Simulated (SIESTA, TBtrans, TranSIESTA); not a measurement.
# Transport through 1 layer of Au in Al(111), on the host's in-plane sites, first of a series, part 3 of 4

Aim: the trend of the conductance over a series that starts from 1 layer of Au in Al(111), on the host's in-plane sites. The current runs along the third cell vector; the first and last atoms are layers of the leads.

SIESTA 5.4.2, TranSIESTA 5.4.2 and TBtrans 5.4.2; LDA, numerical atomic orbitals (DZP), PseudoDojo norm-conserving files converted to PSML; Green functions with half-infinite leads (the session's first sound run).

So far, conductance (G₀): step 4 (T(E) at 0 V, 15 atoms, case layers 1) 0.851. Also open channels of the lead: step 4 1.34.

### Step 5. The junction at zero bias, 15 atoms, case layers 2

This step: LDA, numerical atomic orbitals (DZP), PseudoDojo norm-conserving files converted to PSML; open system by non-equilibrium Green functions (TranSIESTA 5.4.2).

System of this step: 2 layers of Au in Al(111), on the host's in-plane sites. The cell holds 15 atoms: 13 Al and 2 Au. Its edges and angles: a = 2.857 Å, b = 2.857 Å, c = 35.452 Å, α = 90.0°, β = 90.0°, γ = 60.0°. Regions: left electrode layer, 3 atoms (3 Al); scattering region, 9 atoms (7 Al and 2 Au); right electrode layer, 3 atoms (3 Al). The structure's axis is c.

Changed here: layers 2.

DEV.fdf reads:

```
SystemLabel DEV
NumberOfAtoms 15
NumberOfSpecies 2
%block ChemicalSpeciesLabel
  1 13 Al
  2 79 Au
%endblock ChemicalSpeciesLabel
LatticeConstant 1.0 Ang
%block LatticeVectors
  2.856711 0.000000 0.000000
  1.428356 2.473985 0.000000
  0.000000 0.000000 35.452406
%endblock LatticeVectors
AtomicCoordinatesFormat Ang
%block AtomicCoordinatesAndAtomicSpecies
  0.000000 0.000000 1.166248 1
  1.428356 0.824662 3.498743 1
  2.856711 1.649323 5.831238 1
  0.000000 0.000000 8.163733 1
  1.428356 0.824662 10.496228 1
  2.856711 1.649323 12.828723 1
  0.000000 0.000000 15.277463 2
  1.428356 0.824662 17.842448 2
  2.856711 1.649323 20.291188 1
  0.000000 0.000000 22.623683 1
  1.428356 0.824662 24.956178 1
  2.856711 1.649323 27.288673 1
  0.000000 0.000000 29.621168 1
  1.428356 0.824662 31.953663 1
  2.856711 1.649323 34.286158 1
%endblock AtomicCoordinatesAndAtomicSpecies
XC.Functional LDA
XC.Authors PW92
PAO.BasisSize DZP
PAO.EnergyShift 0.01 Ry
PAO.SplitNorm 0.15
Mesh.Cutoff 300 Ry
ElectronicTemperature 300 K
Spin non-polarized
MaxSCFIterations 200
SCF.MustConverge true
SCF.DM.Tolerance 0.002
SCF.H.Tolerance 0.03 eV
TS.SCF.DM.Tolerance 0.0001
TS.SCF.H.Tolerance 2.205e-04 Ry
SCF.Mixer.Method Pulay
SCF.Mixer.Weight 0.05
SCF.Mixer.History 10
WriteMullikenPop 1
%block kgrid.MonkhorstPack
  10 0 0 0.0
  0 10 0 0.0
  0 0 2 0.0
%endblock kgrid.MonkhorstPack
%block TS.Elecs
  Left
  Right
%endblock TS.Elecs
%block TS.Elec.Left
  HS ELEC.TSHS
  DM-init bulk
  chemical-potential Left
  semi-inf-direction -A3
  electrode-position 1
  bulk true
  Eta 0.0001 eV
  Out-of-core true
  tbt.Out-of-core false
%endblock TS.Elec.Left
%block TS.Elec.Right
  HS ELEC.TSHS
  DM-init bulk
  chemical-potential Right
  semi-inf-direction +A3
  electrode-position end -1
  bulk true
  Eta 0.0001 eV
  Out-of-core true
  tbt.Out-of-core false
%endblock TS.Elec.Right
%block TS.ChemPots
  Left
  Right
%endblock TS.ChemPots
%block TS.ChemPot.Left
  mu V/2
  contour.eq
    begin
      C-Left
      T-Left
    end
%endblock TS.ChemPot.Left
%block TS.Contour.C-Left
  part circle
  from -130.0 eV + V/2 to -10 kT + V/2
  points 40
  method g-legendre
%endblock TS.Contour.C-Left
%block TS.Contour.T-Left
  part tail
  from prev to inf
  points 10
  method g-fermi
%endblock TS.Contour.T-Left
%block TS.ChemPot.Right
  mu -V/2
  contour.eq
    begin
      C-Right
      T-Right
    end
%endblock TS.ChemPot.Right
%block TS.Contour.C-Right
  part circle
  from -130.0 eV - V/2 to -10 kT - V/2
  points 40
  method g-legendre
%endblock TS.Contour.C-Right
%block TS.Contour.T-Right
  part tail
  from prev to inf
  points 10
  method g-fermi
%endblock TS.Contour.T-Right
TS.Elecs.Neglect.Principal true
TS.Contours.Eq.Pole 2.5 eV
%block TS.Contours.nEq
  neq
%endblock TS.Contours.nEq
%block TS.Contour.nEq.neq
  part line
  from -|V|/2 - 5 kT to |V|/2 + 5 kT
  delta 0.02 eV
  method mid-rule
%endblock TS.Contour.nEq.neq
Diag.ParallelOverK true
SaveElectrostaticPotential true
DM.UseSaveDM true
SolutionMethod transiesta
TS.Voltage 0 eV
TS.SCF.dQ.Converge false
TS.Contours.nEq.Eta 0.005 eV
```

Run with:

```
$ OMP_NUM_THREADS=1 mpirun -n 4 siesta DEV.fdf > s1.scf0.out
```

The program printed:

```text
[...]
initatomlists: Number of atoms, orbitals, and projectors:     15   207   284
siesta: k-grid: Number of k-points = 116
ts: Voltage                                         =    0.0000 Volts
Attempting to read DM, EDM from TSDE file... Failed...
Attempting to read DM from file... Failed...
InitMesh: MESH = 30 x 30 x 384 = 345600
[...]
iscf     Eharris(eV)        E_KS(eV)     FreeEng(eV)     dDmax    Ef(eV) dHmax(eV)
[...]
ts-scf:   28    -9063.386487    -9063.386545    -9063.386545  0.000025 -5.015962  0.009359
[...]
ts-scf:   30    -9063.385694    -9063.386188    -9063.386188  0.000249 -5.015962  0.001589
ts-q:    58.074     8.038     0.941     8.038     0.947 -0.366E-03
ts-scf:   31    -9063.385547    -9063.385879    -9063.385879  0.000013 -5.015962  0.001197
[...]
SCF Convergence by DM+H criterion
max |DM_out - DM_in|         :     0.0000132157
max |H_out - H_in|      (eV) :     0.0011966611
     Q(TS) - Q(dev)          :    -0.0003663873
SCF cycle converged after 31 iterations
Total charge                  [Q]  :     76.99963
Excess charge                [dQ]  : -3.66387E-04
siesta:         Total =   -8862.885704
siesta:         Fermi =      -5.015962
Job completed
```

The job ended after 3.7 min (4 MPI ranks of Arm Neoverse V2, shared host; peak memory 1.2 GiB).

The open region is not held to a fixed charge; it ends 3.7e-4 electron under neutrality, which is small.

### Step 6. Transmission at zero bias, 15 atoms, case layers 2

This step: LDA, numerical atomic orbitals (DZP), PseudoDojo norm-conserving files converted to PSML; open system by non-equilibrium Green functions (TBtrans 5.4.2).

TBT.fdf reads:

```
TS.Voltage 0 eV
%block TBT.k
  18 0 0 0.0
  0 18 0 0.0
  0 0 1 0.0
%endblock TBT.k
%block TBT.Contour.line
  from -1.02 eV to 1.02 eV
  delta 0.04 eV
  method mid-rule
%endblock TBT.Contour.line
TBT.T.Bulk true
TBT.DOS.Gf true
TBT.T.Eig 0
TBT.Elecs.Eta 0.0001 eV
%include DEV.fdf
```

Run with:

```
$ OMP_NUM_THREADS=1 mpirun -n 4 tbtrans TBT.fdf > s1.tbt0.out
```

The program printed:

```text
[set-up: chosen lines alone; mixer, timer, moment and ruler lines and repeats of a warning are left out throughout]
                           *  WELCOME TO TBtrans  *
reinit: Reading from file TBT.fdf
reinit: System Label: DEV
tbt: Number of transport k-points = 164
tbt: Electronic temperature (reference)             =  300.0000 K
tbt: No applied bias
tbt:           >> Electrodes <<
tbt: >> Left
tbt:   Chemical shift                               =    0.000000 eV
tbt:   Electronic temperature                       =  300.000000 K
[...]
Overlap          :  S(37,6368)|@R=2 =   0.00
 Right principal cell is extending out with 384 elements:
    Atom 1 connects with atom 3
    Orbital 11 connects with orbital 37
    Hamiltonian value: |H(11,9826)|@R=-2 =  0.647E-07 eV
    Overlap          :  S(11,9826)|@R=-2 =   0.00
Region (9): [A]-device
  [ 4 -- 12 ]
  [ 1 -- 3 ]
  [ 4 -- 6 ]
  [ 13 -- 15 ]
  [ 9 -- 12 ]
Region (4): [TRI] device region
tbt: [memory] sum of electrode and sparse: 9.896 MB
tbt: Estimated file size of DEV.TBT.nc: 6.711 MB
[...]
Currents (ensure entire Fermi function window):
Left -> Right, V [V] / I [A]:  0.00000     V /  0.00000     A
Left -> Right, V [V] / P [W]:  0.00000     V /  0.00000     W
```

The job ended after 24 s (4 MPI ranks; peak memory 0.2 GiB).

One spin. The transmission by energy, zero at the Fermi level:

| energy (eV) | transmission |
| --- | --- |
| -1.000 | 0.671 |
| -0.880 | 0.675 |
| -0.760 | 0.685 |
| -0.640 | 0.682 |
| -0.520 | 0.677 |
| -0.400 | 0.714 |
| -0.280 | 0.751 |
| -0.200 | 0.763 |
| -0.160 | 0.745 |
| -0.040 | 0.748 |
| 0.000 | 0.742 |
| 0.040 | 0.747 |
| 0.160 | 0.754 |
| 0.280 | 0.770 |
| 0.400 | 0.806 |
| 0.520 | 0.787 |
| 0.640 | 0.815 |
| 0.760 | 0.836 |
| 0.880 | 0.853 |
| 1.000 | 0.845 |

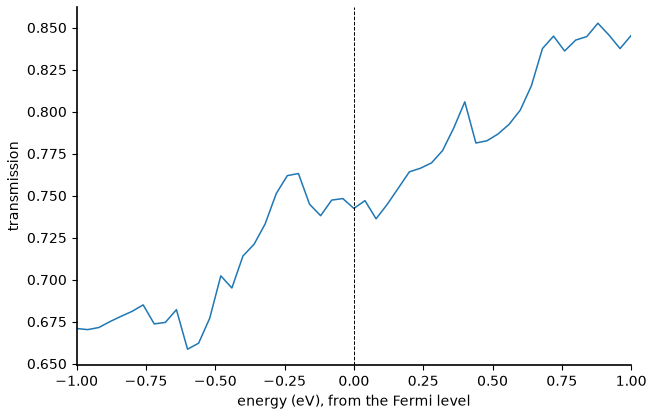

Transmission, plotted against energy.

The conductance is 0.745 G0, 12 % under that of the case layers 1. Per area that is a resistance of 0.00122 Ω µm², or 0.545 fΩ m² once the contact resistance of the lead's 1.343 channels (thermal mean) is taken off.

### Step 7. Self-consistent junction, 0 V, 15 atoms, case layers 3

This step: LDA, numerical atomic orbitals (DZP), PseudoDojo norm-conserving files converted to PSML; open system by non-equilibrium Green functions (TranSIESTA 5.4.2).

System of this step: 3 layers of Au in Al(111), on the host's in-plane sites. The cell holds 15 atoms: 12 Al and 3 Au. Cell: a = 2.857 Å, b = 2.857 Å, c = 35.685 Å, α = 90.0°, β = 90.0°, γ = 60.0°. Regions: left electrode layer, 3 atoms (3 Al); scattering region, 9 atoms (6 Al and 3 Au); right electrode layer, 3 atoms (3 Al). The structure's axis is c.

Changed here: layers 3.

Edit DEV.fdf of step 5 so:

```diff
@@ -11,3 +11,3 @@
   1.428356 2.473985 0.000000
-  0.000000 0.000000 35.452406
+  0.000000 0.000000 35.684896
 %endblock LatticeVectors
@@ -23,9 +23,9 @@
   1.428356 0.824662 17.842448 2
-  2.856711 1.649323 20.291188 1
-  0.000000 0.000000 22.623683 1
-  1.428356 0.824662 24.956178 1
-  2.856711 1.649323 27.288673 1
-  0.000000 0.000000 29.621168 1
-  1.428356 0.824662 31.953663 1
-  2.856711 1.649323 34.286158 1
+  2.856711 1.649323 20.407433 2
+  0.000000 0.000000 22.856173 1
+  1.428356 0.824662 25.188668 1
+  2.856711 1.649323 27.521163 1
+  0.000000 0.000000 29.853658 1
+  1.428356 0.824662 32.186153 1
+  2.856711 1.649323 34.518648 1
 %endblock AtomicCoordinatesAndAtomicSpecies
```

Run with:

```
$ OMP_NUM_THREADS=1 mpirun -n 4 siesta DEV.fdf > s2.scf0.out
```

The program printed:

```text
[...]
initatomlists: Number of atoms, orbitals, and projectors:     15   213   291
siesta: k-grid: Number of k-points = 116
ts: Voltage                                         =    0.0000 Volts
Attempting to read DM, EDM from TSDE file... Failed...
Attempting to read DM from file... Failed...
InitMesh: MESH = 30 x 30 x 384 = 345600
[...]
iscf     Eharris(eV)        E_KS(eV)     FreeEng(eV)     dDmax    Ef(eV) dHmax(eV)
[...]
ts-scf:   51   -13012.991257   -13012.990911   -13012.990911  0.000168 -4.993197  0.015539
[...]
ts-scf:   53   -13012.992235   -13012.992570   -13012.992570  0.000072 -4.993197  0.003921
ts-q:    74.081     8.038     0.941     8.038     0.941  0.203E-02
ts-scf:   54   -13012.990561   -13012.991599   -13012.991599  0.000061 -4.993197  0.000645
[...]
SCF Convergence by DM+H criterion
max |DM_out - DM_in|         :     0.0000612712
max |H_out - H_in|      (eV) :     0.0006445198
     Q(TS) - Q(dev)          :     0.0020319759
SCF cycle converged after 54 iterations
Total charge                  [Q]  :     93.00203
Excess charge                [dQ]  :  2.03198E-03
siesta:         Total =  -12812.491424
siesta:         Fermi =      -4.993197
Job completed
```

Wall time 4.9 min (4 MPI ranks); peak memory 1.2 GiB.

The open region is not held to a fixed charge; it ends 0.0020 electron over neutrality, which is small.

### Step 8. Transmission at zero bias, 15 atoms, case layers 3

This step: LDA, numerical atomic orbitals (DZP), PseudoDojo norm-conserving files converted to PSML; open system by non-equilibrium Green functions (TBtrans 5.4.2).

TBT.fdf is that of step 6.

Run with:

```
$ OMP_NUM_THREADS=1 mpirun -n 4 tbtrans TBT.fdf > s2.tbt0.out
```

The program printed:

```text
[set-up: chosen lines alone; mixer, timer, moment and ruler lines and repeats of a warning are left out throughout]
                           *  WELCOME TO TBtrans  *
reinit: Reading from file TBT.fdf
reinit: System Label: DEV
tbt: Number of transport k-points = 164
tbt: Electronic temperature (reference)             =  300.0000 K
tbt: No applied bias
tbt:           >> Electrodes <<
tbt: >> Left
tbt:   Chemical shift                               =    0.000000 eV
tbt:   Electronic temperature                       =  300.000000 K
[...]
Overlap          :  S(37,6368)|@R=2 =   0.00
 Right principal cell is extending out with 384 elements:
    Atom 1 connects with atom 3
    Orbital 11 connects with orbital 37
    Hamiltonian value: |H(11,9826)|@R=-2 =  0.647E-07 eV
    Overlap          :  S(11,9826)|@R=-2 =   0.00
Region (9): [A]-device
  [ 4 -- 12 ]
  [ 1 -- 3 ]
  [ 4 -- 6 ]
  [ 13 -- 15 ]
  [ 10 -- 12 ]
Region (4): [TRI] device region
tbt: [memory] sum of electrode and sparse: 9.453 MB
tbt: Estimated file size of DEV.TBT.nc: 6.902 MB
[...]
Currents (ensure entire Fermi function window):
Left -> Right, V [V] / I [A]:  0.00000     V /  0.00000     A
Left -> Right, V [V] / P [W]:  0.00000     V /  0.00000     W
```

Wall time 23 s (4 MPI ranks); peak memory 0.2 GiB.

One spin. Table of transmission by energy, zero at the Fermi level:

```csv
energy (eV),transmission
-1.000,0.604
-0.840,0.639
-0.800,0.632
-0.600,0.600
-0.400,0.640
-0.200,0.655
0.000,0.707
0.200,0.700
0.400,0.739
0.600,0.765
0.800,0.812
1.000,0.767
```

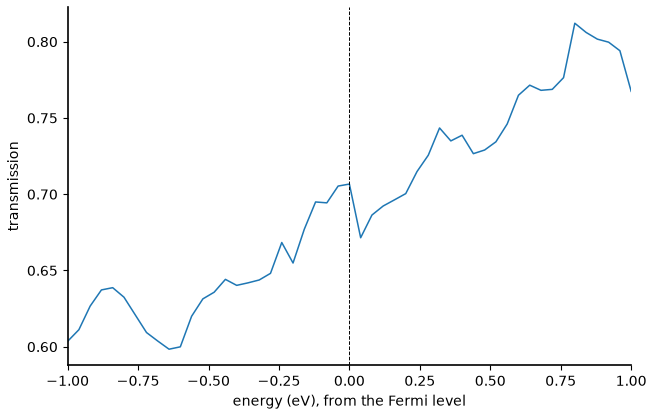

Transmission, plotted against energy.

The conductance is 0.695 G0, 18 % under that of the case layers 1. Per area that is a resistance of 0.00131 Ω µm², or 0.633 fΩ m² once the contact resistance of the lead's 1.343 channels (thermal mean) is taken off.

### Step 9. The junction at zero bias, 18 atoms, case layers 4

This step: LDA, numerical atomic orbitals (DZP), PseudoDojo norm-conserving files converted to PSML; open system by non-equilibrium Green functions (TranSIESTA 5.4.2).

System of this step: 4 layers of Au in Al(111), on the host's in-plane sites. The cell holds 18 atoms: 14 Al and 4 Au. Cell: a = 2.857 Å, b = 2.857 Å, c = 42.915 Å, α = 90.0°, β = 90.0°, γ = 60.0°. Regions: left electrode layer, 3 atoms (3 Al); scattering region, 12 atoms (8 Al and 4 Au); right electrode layer, 3 atoms (3 Al). The structure's axis is c.

Changed here: layers 4.

Edit DEV.fdf of step 7 so:

```diff
@@ -1,3 +1,3 @@
 SystemLabel DEV
-NumberOfAtoms 15
+NumberOfAtoms 18
 NumberOfSpecies 2
@@ -11,3 +11,3 @@
   1.428356 2.473985 0.000000
-  0.000000 0.000000 35.684896
+  0.000000 0.000000 42.914871
 %endblock LatticeVectors
@@ -24,8 +24,11 @@
   2.856711 1.649323 20.407433 2
-  0.000000 0.000000 22.856173 1
-  1.428356 0.824662 25.188668 1
-  2.856711 1.649323 27.521163 1
-  0.000000 0.000000 29.853658 1
-  1.428356 0.824662 32.186153 1
-  2.856711 1.649323 34.518648 1
+  0.000000 0.000000 22.972418 2
+  1.428356 0.824662 25.421158 1
+  2.856711 1.649323 27.753653 1
+  0.000000 0.000000 30.086148 1
+  1.428356 0.824662 32.418643 1
+  2.856711 1.649323 34.751138 1
+  0.000000 0.000000 37.083633 1
+  1.428356 0.824662 39.416128 1
+  2.856711 1.649323 41.748623 1
 %endblock AtomicCoordinatesAndAtomicSpecies
```

Run with:

```
$ OMP_NUM_THREADS=1 mpirun -n 4 siesta DEV.fdf > s3.scf0.out
```

The program printed:

```text
[...]
initatomlists: Number of atoms, orbitals, and projectors:     18   258   352
siesta: k-grid: Number of k-points = 116
ts: Voltage                                         =    0.0000 Volts
Attempting to read DM, EDM from TSDE file... Failed...
Attempting to read DM from file... Failed...
InitMesh: MESH = 30 x 30 x 450 = 405000
[...]
iscf     Eharris(eV)        E_KS(eV)     FreeEng(eV)     dDmax    Ef(eV) dHmax(eV)
[...]
ts-scf:   32   -17155.192624   -17155.193361   -17155.193361  0.000078 -5.020531  0.008734
[...]
ts-scf:   34   -17155.190825   -17155.190783   -17155.190783  0.000033 -5.020531  0.006674
ts-q:    99.058     8.038     0.941     8.038     0.962 -0.992E-03
ts-scf:   35   -17155.192709   -17155.191705   -17155.191705  0.000044 -5.020531  0.001682
[...]
SCF Convergence by DM+H criterion
max |DM_out - DM_in|         :     0.0000436683
max |H_out - H_in|      (eV) :     0.0016815793
     Q(TS) - Q(dev)          :    -0.0009916560
SCF cycle converged after 35 iterations
Total charge                  [Q]  :    117.99901
Excess charge                [dQ]  : -9.91656E-04
siesta:         Total =  -16954.691530
siesta:         Fermi =      -5.020531
Job completed
```

Wall time 5.5 min (4 MPI ranks); peak memory 1.3 GiB.

The open region is not held to a fixed charge; it ends 9.9e-4 electron under neutrality, which is small.

### Step 10. T(E) at 0 V, 18 atoms, case layers 4

This step: LDA, numerical atomic orbitals (DZP), PseudoDojo norm-conserving files converted to PSML; open system by non-equilibrium Green functions (TBtrans 5.4.2).

TBT.fdf is that of step 8.

Run with:

```
$ OMP_NUM_THREADS=1 mpirun -n 4 tbtrans TBT.fdf > s3.tbt0.out
```

The program printed:

```text
[set-up: chosen lines alone; mixer, timer, moment and ruler lines and repeats of a warning are left out throughout]
                           *  WELCOME TO TBtrans  *
reinit: Reading from file TBT.fdf
reinit: System Label: DEV
tbt: Number of transport k-points = 164
tbt: Electronic temperature (reference)             =  300.0000 K
tbt: No applied bias
tbt:           >> Electrodes <<
tbt: >> Left
tbt:   Chemical shift                               =    0.000000 eV
tbt:   Electronic temperature                       =  300.000000 K
[...]
Overlap          :  S(37,6368)|@R=2 =   0.00
 Right principal cell is extending out with 384 elements:
    Atom 1 connects with atom 3
    Orbital 11 connects with orbital 37
    Hamiltonian value: |H(11,9826)|@R=-2 =  0.647E-07 eV
    Overlap          :  S(11,9826)|@R=-2 =   0.00
Region (12): [A]-device
  [ 4 -- 15 ]
  [ 1 -- 3 ]
  [ 4 -- 6 ]
  [ 16 -- 18 ]
  [ 12 -- 15 ]
Region (4): [TRI] device region
tbt: [memory] sum of electrode and sparse: 10.881 MB
tbt: Estimated file size of DEV.TBT.nc: 8.338 MB
[...]
Currents (ensure entire Fermi function window):
Left -> Right, V [V] / I [A]:  0.00000     V /  0.00000     A
Left -> Right, V [V] / P [W]:  0.00000     V /  0.00000     W
```

Elapsed: 27 s, on 4 MPI ranks; peak memory 0.2 GiB.

One spin. Transmission against energy, zero at the Fermi level:

| energy (eV) | transmission |
| --- | --- |
| -1.000 | 0.565 |
| -0.920 | 0.581 |
| -0.800 | 0.613 |
| -0.720 | 0.628 |
| -0.680 | 0.633 |
| -0.600 | 0.611 |
| -0.520 | 0.596 |
| -0.400 | 0.618 |
| -0.320 | 0.638 |
| -0.240 | 0.683 |
| -0.200 | 0.664 |
| -0.120 | 0.668 |
| 0.000 | 0.662 |
| 0.120 | 0.693 |
| 0.200 | 0.720 |
| 0.240 | 0.734 |
| 0.320 | 0.714 |
| 0.400 | 0.724 |
| 0.480 | 0.742 |
| 0.600 | 0.711 |
| 0.720 | 0.720 |
| 0.800 | 0.757 |
| 0.880 | 0.772 |
| 1.000 | 0.732 |

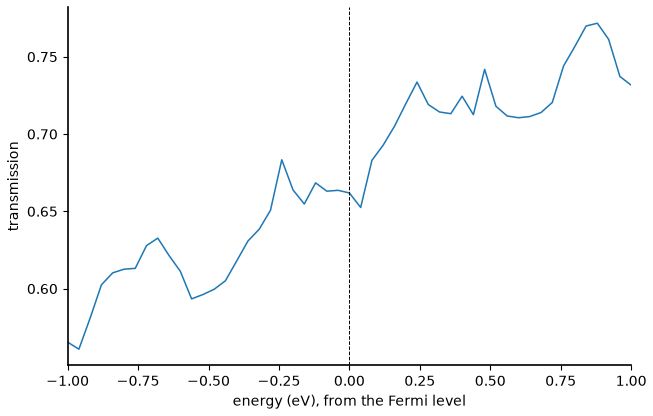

Transmission, plotted against energy.

The conductance is 0.663 G0, 22 % under that of the case layers 1. Per area that is a resistance of 0.00138 Ω µm², or 0.697 fΩ m² once the contact resistance of the lead's 1.343 channels (thermal mean) is taken off.

### Step 11. Self-consistent junction, 0 V, 18 atoms, case layers 5

This step: LDA, numerical atomic orbitals (DZP), PseudoDojo norm-conserving files converted to PSML; open system by non-equilibrium Green functions (TranSIESTA 5.4.2).

System of this step: 5 layers of Au in Al(111), on the host's in-plane sites. The cell holds 18 atoms: 13 Al and 5 Au. Its edges and angles: a = 2.857 Å, b = 2.857 Å, c = 43.147 Å, α = 90.0°, β = 90.0°, γ = 60.0°. Regions: left electrode layer, 3 atoms (3 Al); scattering region, 12 atoms (7 Al and 5 Au); right electrode layer, 3 atoms (3 Al). The structure's axis is c.

Changed here: layers 5.

Edit DEV.fdf of step 9 so:

```diff
@@ -11,3 +11,3 @@
   1.428356 2.473985 0.000000
-  0.000000 0.000000 42.914871
+  0.000000 0.000000 43.147360
 %endblock LatticeVectors
@@ -25,10 +25,10 @@
   0.000000 0.000000 22.972418 2
-  1.428356 0.824662 25.421158 1
-  2.856711 1.649323 27.753653 1
-  0.000000 0.000000 30.086148 1
-  1.428356 0.824662 32.418643 1
-  2.856711 1.649323 34.751138 1
-  0.000000 0.000000 37.083633 1
-  1.428356 0.824662 39.416128 1
-  2.856711 1.649323 41.748623 1
+  1.428356 0.824662 25.537402 2
+  2.856711 1.649323 27.986142 1
+  0.000000 0.000000 30.318637 1
+  1.428356 0.824662 32.651133 1
+  2.856711 1.649323 34.983628 1
+  0.000000 0.000000 37.316123 1
+  1.428356 0.824662 39.648618 1
+  2.856711 1.649323 41.981113 1
 %endblock AtomicCoordinatesAndAtomicSpecies
```

Run with:

```
$ OMP_NUM_THREADS=1 mpirun -n 4 siesta DEV.fdf > s4.scf0.out
```

The program printed:

```text
[...]
initatomlists: Number of atoms, orbitals, and projectors:     18   264   359
siesta: k-grid: Number of k-points = 116
ts: Voltage                                         =    0.0000 Volts
Attempting to read DM, EDM from TSDE file... Failed...
Attempting to read DM from file... Failed...
InitMesh: MESH = 30 x 30 x 450 = 405000
[...]
iscf     Eharris(eV)        E_KS(eV)     FreeEng(eV)     dDmax    Ef(eV) dHmax(eV)
[...]
ts-scf:   46   -21104.782498   -21104.785173   -21104.785173  0.000035 -5.003303  0.005552
[...]
ts-scf:   48   -21104.784786   -21104.785751   -21104.785751  0.000186 -5.003303  0.002777
ts-q:   115.075     8.038     0.941     8.038     0.947  0.120E-02
ts-scf:   49   -21104.785520   -21104.785641   -21104.785641  0.000040 -5.003303  0.001830
[...]
SCF Convergence by DM+H criterion
max |DM_out - DM_in|         :     0.0000402470
max |H_out - H_in|      (eV) :     0.0018296946
     Q(TS) - Q(dev)          :     0.0012041068
SCF cycle converged after 49 iterations
Total charge                  [Q]  :    134.00120
Excess charge                [dQ]  :  1.20411E-03
siesta:         Total =  -20904.285450
siesta:         Fermi =      -5.003303
Job completed
```

It took 8.4 min on 4 MPI ranks; peak memory 1.2 GiB.

The open region is not held to a fixed charge; it ends 0.0012 electron over neutrality, which is small.

(Continued in part 4 of 4.)

[Logs are printed without paths, hosts, clocks, repeated set-up lines and the standing remarks that a program may print on its own settings, such as how far it seeks lower states.]

[Hosts, paths, dates, database ids (printed as entryN), source tags and the programs' standing remarks are cut or masked in the printed files.]

[The hand estimate by Mott's formula is printed only where it lies within 25 % of the full integral.]
